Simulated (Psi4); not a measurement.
**Energy and gradient calculation, with input and output: Si2PH7**

System: Si2PH7, SMILES [SiH3]P[SiH3].
Method: PBE/cc-pVDZ, RKS (Psi4 1.11).

The geometry comes from this level: PBE0-D4/def2-TZVP.

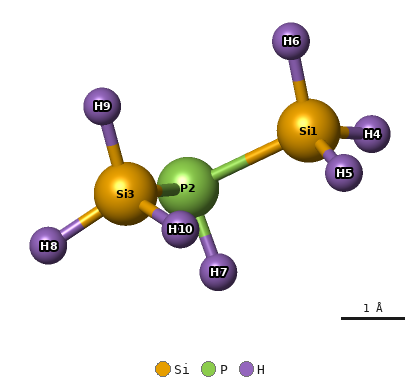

The structure as given in the input (ball-and-stick view, seen at a tilt; atoms are numbered from 1 in the order of the input). Bond lengths as drawn: H–P 1.42 Å, H–Si 1.49 Å and P–Si 2.25 Å.

## The input (h7psi2.dat)
```
memory 1600 MB

molecule {
  Si    -1.293600     0.739000    -0.772200
  P     -0.480900    -1.286900    -0.226900
  Si     1.218600    -0.517700     1.031000
  H     -2.304600     0.574000    -1.848800
  H     -0.250300     1.695000    -1.230100
  H     -1.956000     1.292600     0.437500
  H      0.301300    -1.417200    -1.407700
  H      2.134200    -1.647000     1.338800
  H      0.636600    -0.003100     2.298000
  H      1.994800     0.571500     0.380300
  symmetry c1
}

set basis cc-pVDZ
set scf_type df

gradient("pbe")
```

Run as:
```bash
psi4 -i h7psi2.dat -o h7psi2.out -n 1
```

## The program's output
```
Psi4 1.11 release

gradient() will perform analytic gradient computation.

   => Loading Basis Set <=

    Name: CC-PVDZ
    Role: ORBITAL
    Keyword: BASIS

         ---------------------------------------------------------
                                   SCF
                              RKS Reference
                        1 Threads,   1525 MiB Core
         ---------------------------------------------------------

  ==> Geometry <==

    Molecular point group: c1
    Full point group: C1

    Geometry (in Angstrom), charge = 0, multiplicity = 1:

       Center              X                  Y                   Z               Mass
    ------------   -----------------  -----------------  -----------------  -----------------
         SI          -1.118745956961     1.085817105338    -0.774117716586    27.976926534650
         P           -0.306045956961    -0.940082894662    -0.228817716586    30.973761998420
         SI           1.393454043039    -0.170882894662     1.029082283414    27.976926534650
         H           -2.129745956961     0.920817105338    -1.850717716586     1.007825032230
         H           -0.075445956961     2.041817105338    -1.232017716586     1.007825032230
         H           -1.781145956961     1.639417105338     0.435582283414     1.007825032230
         H            0.476154043039    -1.070382894662    -1.409617716586     1.007825032230
         H            2.309054043039    -1.300182894662     1.336882283414     1.007825032230
         H            0.811454043039     0.343717105338     2.296082283414     1.007825032230
         H            2.169654043039     0.918317105338     0.378382283414     1.007825032230

  Running in c1 symmetry.

  Rotational constants: A =      0.27021  B =      0.08795  C =      0.07071 [cm^-1]
  Rotational constants: A =   8100.72261  B =   2636.61678  C =   2119.72464 [MHz]
  Nuclear repulsion =  200.890499752678608

  Charge       = 0
  Multiplicity = 1
  Electrons    = 50
  Nalpha       = 25
  Nbeta        = 25

  ==> Algorithm <==

  SCF Algorithm Type is DF.
  DIIS enabled.
  MOM disabled.
  Fractional occupation disabled.
  Guess Type is SAD.
  Energy threshold   = 1.00e-08
  Density threshold  = 1.00e-08
  Integral threshold = 1.00e-12

  ==> Primary Basis <==

  Basis Set: CC-PVDZ
    Blend: CC-PVDZ
    Number of shells: 45
    Number of basis functions: 89
    Number of Cartesian functions: 92
    Spherical Harmonics?: true
    Max angular momentum: 2

  ==> DFT Potential <==

   => LibXC <=

    Version 7.1.2

   => Composite Functional: PBE <=

    PBE GGA Exchange-Correlation Functional

    Deriv               =              1
    GGA                 =           TRUE
    Meta                =          FALSE

    Exchange Hybrid     =          FALSE
    MP2 Hybrid          =          FALSE

   => Exchange Functionals <=

    1.0000     XC_GGA_X_PBE

   => Correlation Functionals <=

    1.0000     XC_GGA_C_PBE

   => LibXC Density Thresholds  <==

    XC_GGA_C_PBE:  1.00E-12
    XC_GGA_X_PBE:  1.00E-15

   => Molecular Quadrature <=

    Radial Scheme          =       TREUTLER
    Pruning Scheme         =           NONE
    Nuclear Scheme         =       TREUTLER

    Blocking Scheme        =         OCTREE
    BS radius alpha        =              1
    Pruning alpha          =              1
    Radial Points          =             75
    Spherical Points       =            302
    Total Points           =         215013
    Total Blocks           =           1671
    Max Points             =            256
    Max Functions          =             89
    Weights Tolerance      =       1.00E-15

   => Loading Basis Set <=

    Name: (CC-PVDZ AUX)
    Role: JKFIT
    Keyword: DF_BASIS_SCF

  ==> Integral Setup <==

  DFHelper Memory: AOs need 0.032 GiB; user supplied 0.626 GiB.
  SCF_SUBTYPE=INCORE selected. In-core MEM_DF algorithm will be used.
  Using in-core AOs.

  ==> MemDFJK: Density-Fitted J/K Matrices <==

    J tasked:                   Yes
    K tasked:                    No
    wK tasked:                   No
    Memory [MiB]:               640
    Algorithm:                 Core
    Schwarz Cutoff:           1E-12
    Mask sparsity (%):       0.9595
    Fitting Condition:        1E-10

   => Auxiliary Basis Set <=

  Basis Set: (CC-PVDZ AUX)
    Blend: CC-PVDZ-JKFIT
    Number of shells: 171
    Number of basis functions: 497
    Number of Cartesian functions: 565
    Spherical Harmonics?: true
    Max angular momentum: 3

  Cached 100.0% of DFT collocation blocks in 0.492 [GiB].

  Minimum eigenvalue in the overlap matrix is 8.1273565654E-03.
  Reciprocal condition number of the overlap matrix is 1.8033970530E-03.
    Using symmetric orthogonalization.

  ==> Pre-Iterations <==

  SCF Guess: Superposition of Atomic Densities via on-the-fly atomic UHF (no occupation information).

   -------------------------
    Irrep   Nso     Nmo
   -------------------------
     A         89      89
   -------------------------
    Total      89      89
   -------------------------

  ==> Iterations <==

                           Total Energy        Delta E     RMS |[F,P]|

   @DF-RKS iter SAD:  -923.68019891305869   -9.23680e+02   0.00000e+00
   @DF-RKS iter   1:  -923.94540869785681   -2.65210e-01   3.98725e-03 DIIS/ADIIS
   @DF-RKS iter   2:  -923.96681886881640   -2.14102e-02   3.77926e-03 DIIS/ADIIS
   @DF-RKS iter   3:  -924.05188542752057   -8.50666e-02   7.94682e-04 DIIS/ADIIS
   @DF-RKS iter   4:  -924.05601946228910   -4.13403e-03   1.33943e-04 DIIS/ADIIS
   @DF-RKS iter   5:  -924.05613326375237   -1.13801e-04   3.90164e-05 DIIS
   @DF-RKS iter   6:  -924.05614377292704   -1.05092e-05   8.40378e-06 DIIS
   @DF-RKS iter   7:  -924.05614423800387   -4.65077e-07   2.10336e-06 DIIS
   @DF-RKS iter   8:  -924.05614426884983   -3.08460e-08   8.52062e-07 DIIS
   @DF-RKS iter   9:  -924.05614427348394   -4.63410e-09   1.88805e-07 DIIS
   @DF-RKS iter  10:  -924.05614427370438   -2.20439e-10   2.57351e-08 DIIS
   @DF-RKS iter  11:  -924.05614427370904   -4.66116e-12   2.86169e-09 DIIS
  Energy and wave function converged.

  ==> Post-Iterations <==

   Electrons on quadrature grid:
      Ntotal   =   50.0001021591 ; deviation = 1.022e-04

    Orbital Energies [Eh]
    ---------------------

    Doubly Occupied:

       1A    -76.314519     2A    -65.433279     3A    -65.433267
       4A     -6.305459     5A     -5.067487     6A     -5.067469
       7A     -4.523190     8A     -4.522137     9A     -4.519406
      10A     -3.479346    11A     -3.479328    12A     -3.478014
      13A     -3.478006    14A     -3.477914    15A     -3.477905
      16A     -0.595270    17A     -0.488292    18A     -0.463067
      19A     -0.348950    20A     -0.328552    21A     -0.314878
      22A     -0.309107    23A     -0.298982    24A     -0.273303
      25A     -0.232886

    Virtual:

      26A     -0.020158    27A     -0.011368    28A     -0.008942
      29A     -0.007059    30A      0.013397    31A      0.034416
      32A      0.048769    33A      0.050641    34A      0.087256
      35A      0.189237    36A      0.201382    37A      0.209724
      38A      0.233299    39A      0.236714    40A      0.240533
      41A      0.253067    42A      0.259239    43A      0.280067
      44A      0.323476    45A      0.336260    46A      0.344766
      47A      0.382136    48A      0.399686    49A      0.425467
      50A      0.425850    51A      0.444040    52A      0.445600
      53A      0.481581    54A      0.497015    55A      0.533961
      56A      0.536233    57A      0.583352    58A      0.591533
      59A      0.610124    60A      0.656639    61A      0.709503
      62A      0.774077    63A      0.806191    64A      0.857058
      65A      0.870078    66A      0.887997    67A      0.909293
      68A      0.926887    69A      1.168038    70A      1.169300
      71A      1.308953    72A      1.310287    73A      1.336019
      74A      1.350276    75A      1.401840    76A      1.408653
      77A      1.468106    78A      1.472483    79A      1.574773
      80A      1.581054    81A      1.587266    82A      1.600831
      83A      1.775805    84A      1.809833    85A      1.893534
      86A      1.897961    87A      1.926682    88A      1.931641
      89A      1.937343

    Final Occupation by Irrep:
              A
    DOCC [    25 ]
    NA   [    25 ]
    NB   [    25 ]

  @DF-RKS Final Energy:  -924.05614427370904

   => Energetics <=

    Nuclear Repulsion Energy =            200.8904997526786076
    One-Electron Energy =               -1678.8816174375119772
    Two-Electron Energy =                 621.0929919866521232
    DFT Exchange-Correlation Energy =     -67.1580185755277910
    Empirical Dispersion Energy =           0.0000000000000000
    VV10 Nonlocal Energy =                  0.0000000000000000
    Total Energy =                       -924.0561442737090374

Computation Completed

Properties will be evaluated at   0.000000,   0.000000,   0.000000 [a0]

Properties computed using the SCF density matrix

 Multipole Moments:

 ------------------------------------------------------------------------------------
     Multipole            Electronic (a.u.)      Nuclear  (a.u.)        Total (a.u.)
 ------------------------------------------------------------------------------------

 L = 1.  Multiply by 2.5417464519 to convert [e a0] to [Debye]
 Dipole X            :         -1.7899568            1.9562486            0.1662917
 Dipole Y            :         -4.0209171            4.1599586            0.1390415
 Dipole Z            :         -0.3082121            0.1735036           -0.1347084
 Magnitude           :                                                    0.2552094

 ------------------------------------------------------------------------------------

	total time  =          8 seconds =       0.13 minutes

         ------------------------------------------------------------
                                   SCF GRAD
         ------------------------------------------------------------

  ==> Geometry <==

    Molecular point group: c1
    Full point group: C1

    Geometry (in Angstrom), charge = 0, multiplicity = 1:

       Center              X                  Y                   Z               Mass
    ------------   -----------------  -----------------  -----------------  -----------------
         SI          -1.118745956961     1.085817105338    -0.774117716586    27.976926534650
         P           -0.306045956961    -0.940082894662    -0.228817716586    30.973761998420
         SI           1.393454043039    -0.170882894662     1.029082283414    27.976926534650
         H           -2.129745956961     0.920817105338    -1.850717716586     1.007825032230
         H           -0.075445956961     2.041817105338    -1.232017716586     1.007825032230
         H           -1.781145956961     1.639417105338     0.435582283414     1.007825032230
         H            0.476154043039    -1.070382894662    -1.409617716586     1.007825032230
         H            2.309054043039    -1.300182894662     1.336882283414     1.007825032230
         H            0.811454043039     0.343717105338     2.296082283414     1.007825032230
         H            2.169654043039     0.918317105338     0.378382283414     1.007825032230

  Nuclear repulsion =  200.890499752678608

  ==> Basis Set <==

  Basis Set: CC-PVDZ
    Blend: CC-PVDZ
    Number of shells: 45
    Number of basis functions: 89
    Number of Cartesian functions: 92
    Spherical Harmonics?: true
    Max angular momentum: 2

  ==> DFJKGrad: Density-Fitted SCF Gradients <==

    Gradient:                    1
    J tasked:                  Yes
    K tasked:                   No
    wK tasked:                  No
    Integrals threads:           1
    Memory [MiB]:             1144
    Schwarz Cutoff:          1E-12
    Fitting Condition:       1E-10

   => Auxiliary Basis Set <=

  Basis Set: (CC-PVDZ AUX)
    Blend: CC-PVDZ-JKFIT
    Number of shells: 171
    Number of basis functions: 497
    Number of Cartesian functions: 565
    Spherical Harmonics?: true
    Max angular momentum: 3

  ==> DFT Potential <==

   => LibXC <=

    Version 7.1.2

   => Composite Functional: PBE <=

    PBE GGA Exchange-Correlation Functional

    Deriv               =              1
    GGA                 =           TRUE
    Meta                =          FALSE

    Exchange Hybrid     =          FALSE
    MP2 Hybrid          =          FALSE

   => Exchange Functionals <=

    1.0000     XC_GGA_X_PBE

   => Correlation Functionals <=

    1.0000     XC_GGA_C_PBE

   => LibXC Density Thresholds  <==

    XC_GGA_C_PBE:  1.00E-12
    XC_GGA_X_PBE:  1.00E-15

   => Molecular Quadrature <=

    Radial Scheme          =       TREUTLER
    Pruning Scheme         =           NONE
    Nuclear Scheme         =       TREUTLER

    Blocking Scheme        =         OCTREE
    BS radius alpha        =              1
    Pruning alpha          =              1
    Radial Points          =             75
    Spherical Points       =            302
    Total Points           =         215013
    Total Blocks           =           1671
    Max Points             =            256
    Max Functions          =             89
    Weights Tolerance      =       1.00E-15

  -Total Gradient:
     Atom            X                  Y                   Z
    ------   -----------------  -----------------  -----------------
       1       -0.000282712971    -0.000267688198     0.000664901626
       2        0.008930090209     0.009577926580    -0.005771292481
       3       -0.000652996679    -0.000106614951     0.000398468674
       4        0.005573054189     0.000838629339     0.005716834840
       5       -0.005391872253    -0.005515483235     0.002548386151
       6        0.003633824013    -0.002939637315    -0.006274662591
       7       -0.005308225075     0.000884151484     0.008002802217
       8       -0.004912874812     0.006087575249    -0.001816836268
       9        0.002948514853    -0.002593762838    -0.006739591456
      10       -0.004475354624    -0.005949707352     0.003196071658

	total time  =          2 seconds =       0.03 minutes

    Psi4 run time: 0:00:10.20
```

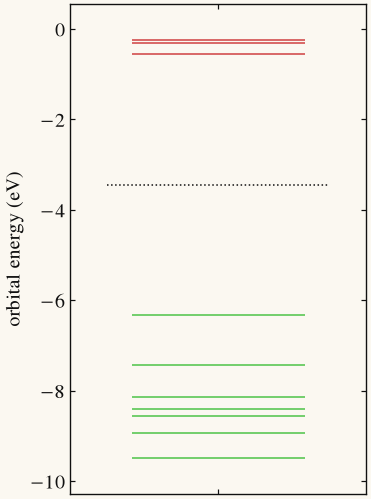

Orbital energies near the frontier; the dotted line parts filled from empty levels, and levels within 0.02 eV of each other stand side by side. Highest filled −6.34 eV, lowest empty −0.55 eV, 5.79 eV apart.

## Key numbers

- outcome: converged
- total energy: −924.056144 hartree
- basis functions: 89
- largest force: 0.736 eV/Å
- HOMO: −6.34 eV
- LUMO: −0.55 eV
- dipole moment: 0.65 D
- hardware: 1 thread of Intel Xeon (Sapphire Rapids), 16 GiB of memory available, shared host
- wall time: 11 s
- peak memory: 0.77 GiB
